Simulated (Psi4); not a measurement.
## Frequency calculation, with input and output: KCl (part 1 of 4)

The run: frequency calculation of KCl, SMILES [Cl][K]. Method and program: wB97X-D/def2-SVP, RKS (Psi4 1.11).

The geometry was optimised with wB97X-D/def2-SVP.

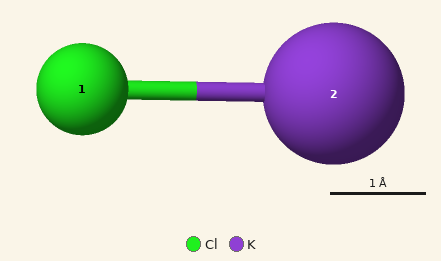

The structure as given in the input (ball-and-stick view, seen at a tilt; atoms are numbered from 1 in the order of the input). Sticks mark near contacts. Bond lengths as drawn: Cl–K 2.67 Å.

**Input file (input.inp)**
```
memory 1.6 GB

molecule mol {
  Cl
  K 1 2.668268
  symmetry c1
}

set globals {
  basis def2-SVP
  t 600.0
  rotational_symmetry_number 1
}

freq("wb97x-d")
```

Hardware: 1 thread of AMD EPYC 7571, 12 GiB of memory available, shared host.

Launched with:
```bash
psi4 -n 1 input.inp input.out
```

**What the program printed**
```
Psi4 1.11 release

         ----------------------------------------------------------
                                   FINDIF
         ----------------------------------------------------------

  Using finite-differences of gradients to determine vibrational frequencies and
  normal modes. Resulting frequencies are only valid at stationary points.
    Generating geometries for use with 3-point formula.
    Displacement size will be 5.00e-03.
    Number of atoms is 2.
    Number of irreps is 1.
    Number of SALCs is 3.
    Translations projected? 1. Rotations projected? 0.
    Index of SALCs per irrep:
      1 :  0  1  2
    Number of SALCs per irrep:
      Irrep 1: 3
    Number of geometries (including reference) is 7.
    Number of displacements per irrep:
      Irrep 1: 6
 7 displacements needed ...

  //>>>>>>>>>>>>>>>>>>>>>>>>>>>>>>>>>>>//
  //    FiniteDifference Computations  //
  //<<<<<<<<<<<<<<<<<<<<<<<<<<<<<<<<<<<//

    -----------------------------------------------------------------------
                               Psi4 1.11 release

    h
    h
    h

    -----------------------------------------------------------------------

    Memory:     1.5 GiB
    Threads:    1
                ecpint, einsums, f̶o̶r̶t̶e̶, gauxc, gcp, g̶d̶m̶a̶, geometric, g̶p̶u̶_̶d̶f̶c̶c̶,
                i̶n̶t̶e̶g̶r̶a̶t̶o̶r̶x̶x̶, i̶p̶i̶, libefp, m̶d̶i̶, m̶p̶2̶d̶, m̶r̶c̶c̶, ooo,
                o̶p̶e̶n̶f̶e̶r̶m̶i̶o̶n̶p̶s̶i̶4̶, pcmsolver, p̶s̶i̶4̶f̶o̶c̶k̶c̶i̶, p̶s̶i̶x̶a̶s̶,
                p̶y̶e̶i̶n̶s̶u̶m̶s̶, r̶e̶s̶p̶, s̶i̶m̶i̶n̶t̶, s̶n̶s̶m̶p̶2̶,
                v̶2̶r̶d̶m̶_̶c̶a̶s̶s̶c̶f̶

gradient() will perform analytic gradient computation.

   => Loading Basis Set <=

    Name: DEF2-SVP
    Role: ORBITAL
    Keyword: BASIS

   => WB97X-D: Empirical Dispersion <=

    Chai and Head-Gordon Dispersion Correction

        s6 =       1.000000

         ---------------------------------------------------------
                                   SCF
                              RKS Reference
                        1 Threads,   1525 MiB Core
         ---------------------------------------------------------

  ==> Geometry <==

    Molecular point group: c1
    Full point group: C_inf_v

    Geometry (in Bohr), charge = 0, multiplicity = 1:

       Center              X                  Y                   Z               Mass
    ------------   -----------------  -----------------  -----------------  -----------------
         CL           0.000000000000     0.000000000000    -2.657374961778    34.968852682000
         K            0.000000000000     0.000000000000     2.384920787545    38.963706486400

  Running in c1 symmetry.

  Rotational constants: A = ************  B =      0.12848  C =      0.12848 [cm^-1]
  Rotational constants: A = ************  B =   3851.69949  C =   3851.69949 [MHz]
  Nuclear repulsion =   64.058122739698561

  Charge       = 0
  Multiplicity = 1
  Electrons    = 36
  Nalpha       = 18
  Nbeta        = 18

  ==> Algorithm <==

  SCF Algorithm Type is DF.
  DIIS enabled.
  MOM disabled.
  Fractional occupation disabled.
  Guess Type is SAD.
  Energy threshold   = 1.00e-08
  Density threshold  = 1.00e-08
  Integral threshold = 1.00e-12

  ==> Primary Basis <==

  Basis Set: DEF2-SVP
    Blend: DEF2-SVP
    Number of shells: 18
    Number of basis functions: 42
    Number of Cartesian functions: 45
    Spherical Harmonics?: true
    Max angular momentum: 2

  ==> DFT Potential <==

   => LibXC <=

    Version 7.1.2

   => Composite Functional: WB97X-D <=

    wB97X-D Hyb-GGA Exchange-Correlation Functional

    Deriv               =              1
    GGA                 =           TRUE
    Meta                =          FALSE

    Exchange Hybrid     =           TRUE
    MP2 Hybrid          =          FALSE

   => Exchange-Correlation Functionals <=

    1.0000   wB97X-D range-separated functional

   => Exact (HF) Exchange <=

    0.7780            HF,LR [omega = 0.2000]
    0.2220               HF

   => LibXC Density Thresholds  <==

    XC_HYB_GGA_XC_WB97X_D:  1.00E-14

   => Molecular Quadrature <=

    Radial Scheme          =       TREUTLER
    Pruning Scheme         =           NONE
    Nuclear Scheme         =       TREUTLER

    Blocking Scheme        =         OCTREE
    BS radius alpha        =              1
    Pruning alpha          =              1
    Radial Points          =             75
    Spherical Points       =            302
    Total Points           =          43847
    Total Blocks           =            453
    Max Points             =            254
    Max Functions          =             41
    Weights Tolerance      =       1.00E-15

   => Loading Basis Set <=

    Name: (DEF2-SVP AUX)
    Role: JKFIT
    Keyword: DF_BASIS_SCF

  ==> Integral Setup <==

  DFHelper Memory: AOs need 0.012 GiB; user supplied 1.077 GiB.
  SCF_SUBTYPE=INCORE selected. In-core MEM_DF algorithm will be used.
  Using in-core AOs.

  ==> MemDFJK: Density-Fitted J/K Matrices <==

    J tasked:                   Yes
    K tasked:                   Yes
    wK tasked:                  Yes
    Omega:                2.000E-01
    Memory [MiB]:              1103
    Algorithm:                 Core
    Schwarz Cutoff:           1E-12
    Mask sparsity (%):       2.8345
    Fitting Condition:        1E-10

   => Auxiliary Basis Set <=

  Basis Set: (DEF2-SVP AUX)
    Blend: DEF2-UNIVERSAL-JKFIT
    Number of shells: 82
    Number of basis functions: 288
    Number of Cartesian functions: 358
    Spherical Harmonics?: true
    Max angular momentum: 4

  Cached 100.0% of DFT collocation blocks in 0.040 [GiB].

  Minimum eigenvalue in the overlap matrix is 4.6137671217E-02.
  Reciprocal condition number of the overlap matrix is 1.6332097964E-02.
    Using symmetric orthogonalization.

  ==> Pre-Iterations <==

  SCF Guess: Superposition of Atomic Densities via on-the-fly atomic UHF (no occupation information).

   -------------------------
    Irrep   Nso     Nmo
   -------------------------
     A         42      42
   -------------------------
    Total      42      42
   -------------------------

  ==> Iterations <==

                           Total Energy        Delta E     RMS |[F,P]|

   @DF-RKS iter SAD: -1059.49267547145746   -1.05949e+03   0.00000e+00
   @DF-RKS iter   1: -1059.90539534414097   -4.12720e-01   7.94574e-03 ADIIS/DIIS
   @DF-RKS iter   2: -1059.95058229307801   -4.51869e-02   5.43137e-03 ADIIS/DIIS
   @DF-RKS iter   3: -1059.97424534971469   -2.36631e-02   1.68798e-04 ADIIS/DIIS
   @DF-RKS iter   4: -1059.97434675924092   -1.01410e-04   7.94537e-05 DIIS
   @DF-RKS iter   5: -1059.97436257531263   -1.58161e-05   2.17167e-05 DIIS
   @DF-RKS iter   6: -1059.97436398374475   -1.40843e-06   4.43957e-06 DIIS
   @DF-RKS iter   7: -1059.97436411748436   -1.33740e-07   1.08767e-06 DIIS
   @DF-RKS iter   8: -1059.97436412505135   -7.56700e-09   2.13358e-07 DIIS
   @DF-RKS iter   9: -1059.97436412538400   -3.32648e-10   3.12003e-08 DIIS
   @DF-RKS iter  10: -1059.97436412539150   -7.50333e-12   3.57027e-09 DIIS
  Energy and wave function converged.

  ==> Post-Iterations <==

   Electrons on quadrature grid:
      Ntotal   =   36.0000068185 ; deviation = 6.819e-06

    Orbital Energies [Eh]
    ---------------------

    Doubly Occupied:

       1A   -129.975951     2A   -101.511096     3A    -13.354240
       4A    -10.683156     5A    -10.683156     6A    -10.682457
       7A     -9.416639     8A     -7.164662     9A     -7.164232
      10A     -7.164232    11A     -1.495799    12A     -0.851984
      13A     -0.851984    14A     -0.851179    15A     -0.732810
      16A     -0.276617    17A     -0.269094    18A     -0.269094

    Virtual:

      19A     -0.004133    20A      0.060519    21A      0.071941
      22A      0.071941    23A      0.111274    24A      0.206209
      25A      0.206212    26A      0.228470    27A      0.228470
      28A      0.286494    29A      0.610764    30A      0.618161
      31A      0.618162    32A      0.634307    33A      0.634307
      34A      0.816058    35A      1.016114    36A      1.016124
      37A      1.019489    38A      1.019489    39A      1.028280
      40A      1.150965    41A      1.150965    42A      1.190317

    Final Occupation by Irrep:
              A
    DOCC [    18 ]
    NA   [    18 ]
    NB   [    18 ]

  @DF-RKS Final Energy: -1059.97436412539150

   => Energetics <=

    Nuclear Repulsion Energy =             64.0581227396985611
    One-Electron Energy =               -1590.0251608554783616
    Two-Electron Energy =                 511.3467716155884091
    DFT Exchange-Correlation Energy =     -45.3539062344915820
    Empirical Dispersion Energy =          -0.0001913907085114
    VV10 Nonlocal Energy =                  0.0000000000000000
    Total Energy =                      -1059.9743641253915030

Computation Completed

Properties will be evaluated at   0.000000,   0.000000,   0.000000 [a0]

Properties computed using the SCF density matrix

 Multipole Moments:

 ------------------------------------------------------------------------------------
     Multipole            Electronic (a.u.)      Nuclear  (a.u.)        Total (a.u.)
 ------------------------------------------------------------------------------------

 L = 1.  Multiply by 2.5417464519 to convert [e a0] to [Debye]
 Dipole X            :         -0.0000000            0.0000000           -0.0000000
 Dipole Y            :         -0.0000000            0.0000000           -0.0000000
 Dipole Z            :          3.7446240            0.1381206            3.8827446
 Magnitude           :                                                    3.8827446

 ------------------------------------------------------------------------------------

	total time  =          4 seconds =       0.07 minutes

         ------------------------------------------------------------
                                   SCF GRAD
         ------------------------------------------------------------

  ==> Geometry <==

    Molecular point group: c1
    Full point group: C_inf_v

    Geometry (in Bohr), charge = 0, multiplicity = 1:

       Center              X                  Y                   Z               Mass
    ------------   -----------------  -----------------  -----------------  -----------------
         CL           0.000000000000     0.000000000000    -2.657374961778    34.968852682000
         K            0.000000000000     0.000000000000     2.384920787545    38.963706486400

  Nuclear repulsion =   64.058122739698561

  ==> Basis Set <==

  Basis Set: DEF2-SVP
    Blend: DEF2-SVP
    Number of shells: 18
    Number of basis functions: 42
    Number of Cartesian functions: 45
    Spherical Harmonics?: true
    Max angular momentum: 2

  ==> DFJKGrad: Density-Fitted SCF Gradients <==

    Gradient:                    1
    J tasked:                  Yes
    K tasked:                  Yes
    wK tasked:                 Yes
    Omega:               2.000E-01
    Integrals threads:           1
    Memory [MiB]:             1144
    Schwarz Cutoff:          1E-12
    Fitting Condition:       1E-10

   => Auxiliary Basis Set <=

  Basis Set: (DEF2-SVP AUX)
    Blend: DEF2-UNIVERSAL-JKFIT
    Number of shells: 82
    Number of basis functions: 288
    Number of Cartesian functions: 358
    Spherical Harmonics?: true
    Max angular momentum: 4

   => Molecular Quadrature <=

    Radial Scheme          =       TREUTLER
    Pruning Scheme         =           NONE
    Nuclear Scheme         =       TREUTLER

    Blocking Scheme        =         OCTREE
    BS radius alpha        =              1
    Pruning alpha          =              1
    Radial Points          =             75
    Spherical Points       =            302
    Total Points           =          43847
    Total Blocks           =            453
    Max Points             =            254
    Max Functions          =             41
    Weights Tolerance      =       1.00E-15

  -Total Gradient:
     Atom            X                  Y                   Z
    ------   -----------------  -----------------  -----------------
       1        0.000000000119     0.000000000331    -0.000201013851
       2       -0.000000000114    -0.000000000318    -0.000213130531

	total time  =          1 seconds =       0.02 minutes

    Psi4 run time: 0:00:05.00

    -----------------------------------------------------------------------
                               Psi4 1.11 release

    h
    h
    h

    -----------------------------------------------------------------------

    Memory:     1.5 GiB
    Threads:    1
                ecpint, einsums, f̶o̶r̶t̶e̶, gauxc, gcp, g̶d̶m̶a̶, geometric, g̶p̶u̶_̶d̶f̶c̶c̶,
                i̶n̶t̶e̶g̶r̶a̶t̶o̶r̶x̶x̶, i̶p̶i̶, libefp, m̶d̶i̶, m̶p̶2̶d̶, m̶r̶c̶c̶, ooo,
                o̶p̶e̶n̶f̶e̶r̶m̶i̶o̶n̶p̶s̶i̶4̶, pcmsolver, p̶s̶i̶4̶f̶o̶c̶k̶c̶i̶, p̶s̶i̶x̶a̶s̶,
                p̶y̶e̶i̶n̶s̶u̶m̶s̶, r̶e̶s̶p̶, s̶i̶m̶i̶n̶t̶, s̶n̶s̶m̶p̶2̶,
                v̶2̶r̶d̶m̶_̶c̶a̶s̶s̶c̶f̶

gradient() will perform analytic gradient computation.

  ==> Geometry <==

    Molecular point group: c1
    Full point group: C_inf_v

    Geometry (in Bohr), charge = 0, multiplicity = 1:

       Center              X                  Y                   Z               Mass
    ------------   -----------------  -----------------  -----------------  -----------------
         CL          -0.000613820763     0.000000000000    -2.657374961778    34.968852682000
         K            0.000550887217     0.000000000000     2.384920787545    38.963706486400

  Running in c1 symmetry.

  Rotational constants: A = ************  B =      0.12848  C =      0.12848 [cm^-1]
  Rotational constants: A = ************  B =   3851.69929  C =   3851.69929 [MHz]
  Nuclear repulsion =   64.058121030778821

  Charge       = 0
  Multiplicity = 1
  Electrons    = 36
  Nalpha       = 18
  Nbeta        = 18

   => Molecular Quadrature <=

    Radial Scheme          =       TREUTLER
    Pruning Scheme         =           NONE
    Nuclear Scheme         =       TREUTLER

    Blocking Scheme        =         OCTREE
    BS radius alpha        =              1
    Pruning alpha          =              1
    Radial Points          =             75
    Spherical Points       =            302
    Total Points           =          43845
    Total Blocks           =            454
    Max Points             =            252
    Max Functions          =             41
    Weights Tolerance      =       1.00E-15

   => Auxiliary Basis Set <=

  Basis Set: (DEF2-SVP AUX)
    Blend: DEF2-UNIVERSAL-JKFIT
    Number of shells: 82
    Number of basis functions: 288
    Number of Cartesian functions: 358
    Spherical Harmonics?: true
    Max angular momentum: 4

  Cached 100.0% of DFT collocation blocks in 0.040 [GiB].

  Minimum eigenvalue in the overlap matrix is 4.6137673036E-02.
  Reciprocal condition number of the overlap matrix is 1.6332098769E-02.
    Using symmetric orthogonalization.

  ==> Iterations <==

                           Total Energy        Delta E     RMS |[F,P]|

   @DF-RKS iter SAD: -1059.49111095583226   -1.05949e+03   0.00000e+00
   @DF-RKS iter   1: -1059.90521560737784   -4.14105e-01   7.95678e-03 ADIIS/DIIS
   @DF-RKS iter   2: -1059.95051397152952   -4.52984e-02   5.43908e-03 ADIIS/DIIS
   @DF-RKS iter   3: -1059.97424547175569   -2.37315e-02   1.68904e-04 ADIIS/DIIS
   @DF-RKS iter   4: -1059.97434680938454   -1.01338e-04   7.94470e-05 DIIS
   @DF-RKS iter   5: -1059.97436256901597   -1.57596e-05   2.17717e-05 DIIS
   @DF-RKS iter   6: -1059.97436398192235   -1.41291e-06   4.43877e-06 DIIS
   @DF-RKS iter   7: -1059.97436411569379   -1.33771e-07   1.08566e-06 DIIS
   @DF-RKS iter   8: -1059.97436412323668   -7.54289e-09   2.12892e-07 DIIS
   @DF-RKS iter   9: -1059.97436412356774   -3.31056e-10   3.12771e-08 DIIS
   @DF-RKS iter  10: -1059.97436412357592   -8.18545e-12   3.68332e-09 DIIS
  Energy and wave function converged.

  ==> Post-Iterations <==

   Electrons on quadrature grid:
      Ntotal   =   36.0000068185 ; deviation = 6.819e-06

    Final Occupation by Irrep:
              A
    DOCC [    18 ]
    NA   [    18 ]
    NB   [    18 ]

  @DF-RKS Final Energy: -1059.97436412357592

   => Energetics <=

    Nuclear Repulsion Energy =             64.0581210307788211
    One-Electron Energy =               -1590.0251573977288899
    Two-Electron Energy =                 511.3467698630294649
    DFT Exchange-Correlation Energy =     -45.3539062289178361
    Empirical Dispersion Energy =          -0.0001913907376450
    VV10 Nonlocal Energy =                  0.0000000000000000
    Total Energy =                      -1059.9743641235759242

Computation Completed

Properties will be evaluated at   0.000000,   0.000000,   0.000000 [a0]

Properties computed using the SCF density matrix

 Multipole Moments:

 ------------------------------------------------------------------------------------
     Multipole            Electronic (a.u.)      Nuclear  (a.u.)        Total (a.u.)
 ------------------------------------------------------------------------------------

 L = 1.  Multiply by 2.5417464519 to convert [e a0] to [Debye]
 Dipole X            :          0.0008650            0.0000319            0.0008969
 Dipole Y            :          0.0000000            0.0000000            0.0000000
 Dipole Z            :          3.7446240            0.1381206            3.8827446
 Magnitude           :                                                    3.8827447

 ------------------------------------------------------------------------------------

	total time  =          4 seconds =       0.07 minutes
```

The Psi4 run behind this (2 atoms in its input) needed 36 s of wall time on one thread of AMD EPYC 7571. The machine was shared with other jobs, which can slow a run.
